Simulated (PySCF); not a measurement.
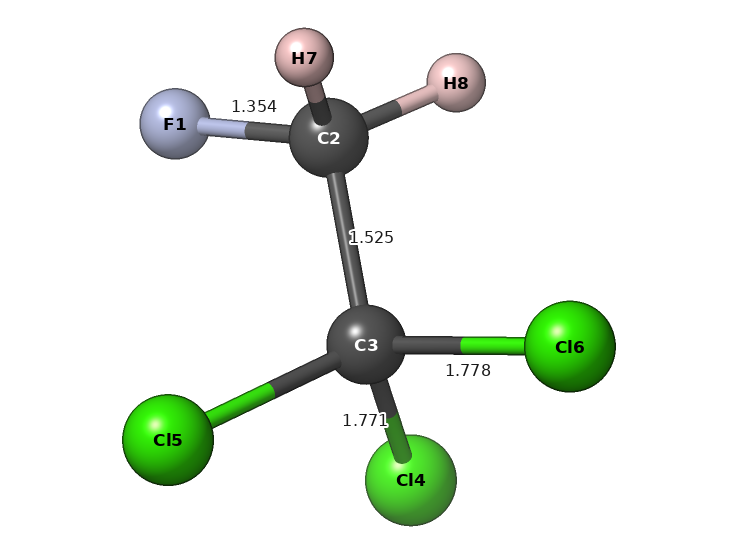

The numbers beside the sticks are distances in Å. Sticks don't show bond order. The computed structure is the end point of a PBE0-D3(BJ)/def2-SVP optimisation. No frequency run is at hand to confirm it as a minimum.

**Assign a bond order to each marked bond.**

F1–C2 single; C2–C3 single; C3–Cl4 single; C3–Cl6 single.

**Write the SMILES.**

FCC(Cl)(Cl)Cl

Cost: the PBE0-D3(BJ)/def2-SVP geometry optimisation behind this (8 atoms in its input) needed 16 s on one thread (processor not recorded).
